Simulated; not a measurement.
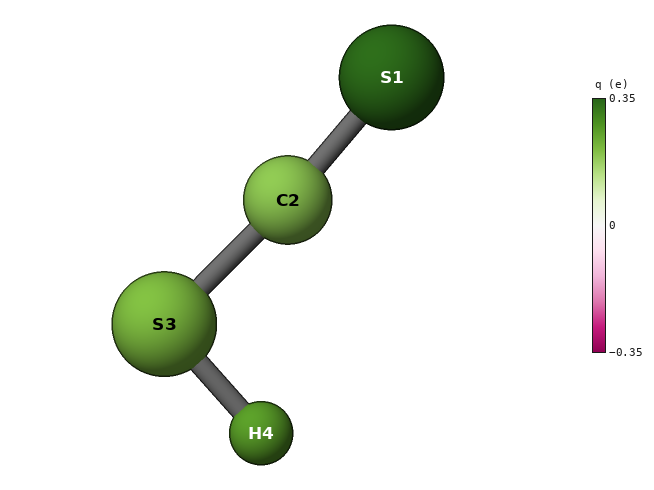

Atoms are coloured by their Mulliken charges. Charge +1, singlet. The computed structure is the end point of a PBE0-D4/def2-TZVP optimisation. No frequency run is at hand to confirm it as a minimum. Level of theory: RKS PBE0-D4/def2-TZVP.

### Which atom carries the highest charge (most positive or least negative)?

S1 (0.34 e).

### And the lowest?

C2 (0.19 e).

Give the Mulliken charges atom by atom.

```tsv
atom	value (e)
S1	0.34
C2	0.19
S3	0.21
H4	0.26
```

Mulliken values depend strongly on the basis set and can even reverse the polarity of a bond.

The PBE0-D4/def2-TZVP relaxation behind this (4 atoms in its input) took 14 s of wall time on 2 threads of Intel Xeon Platinum 8259CL. The host was shared, so the time is rough. The program was a development build.
